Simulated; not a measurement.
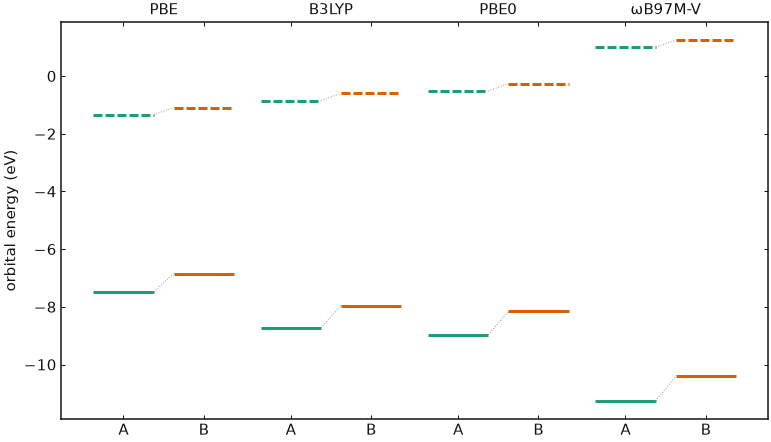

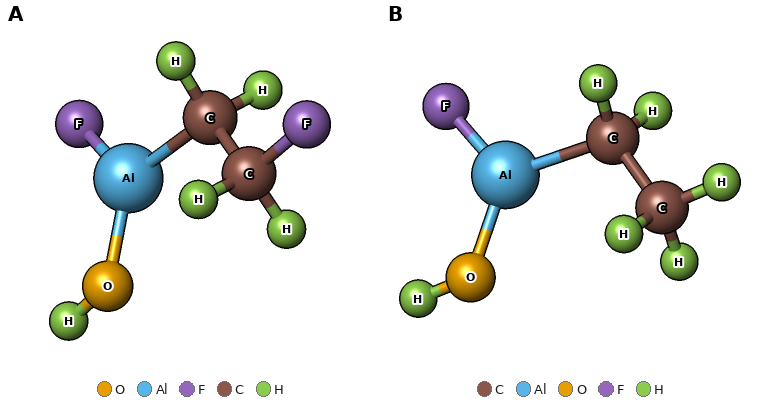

One change: A, C₂H₅AlF₂O (SMILES [OH][Al]([F])[CH2]CF), becomes B, C₂H₆AlFO (SMILES C[CH2][Al]([OH])[F]). F on C is replaced by H. HOMO (solid) and LUMO (dashed) computed in def2-TZVPP at PBE0-D4/def2-TZVP geometries, both minima by their frequencies, gas phase. Empty levels above zero depend strongly on the basis.

### What does the change do to HOMO and LUMO?

PBE: the HOMO rises by 0.64 eV, the LUMO rises by 0.26 eV, and the separation goes from 6.14 to 5.76 eV. B3LYP: the HOMO rises by 0.78 eV, the LUMO rises by 0.26 eV, and the separation goes from 7.88 to 7.36 eV. PBE0: the HOMO rises by 0.82 eV, the LUMO rises by 0.26 eV, and the separation goes from 8.45 to 7.90 eV. ωB97M-V: the HOMO rises by 0.84 eV, the LUMO rises by 0.25 eV, and the separation goes from 12.26 to 11.66 eV.

### Do the functionals agree on the effect?

They agree on the direction for both levels; the HOMO shift lies between 0.64 and 0.84 eV and the LUMO shift between 0.25 and 0.26 eV, while the separations themselves differ by up to 6.1 eV between functionals.

Caveats: one conformer of each flexible molecule.
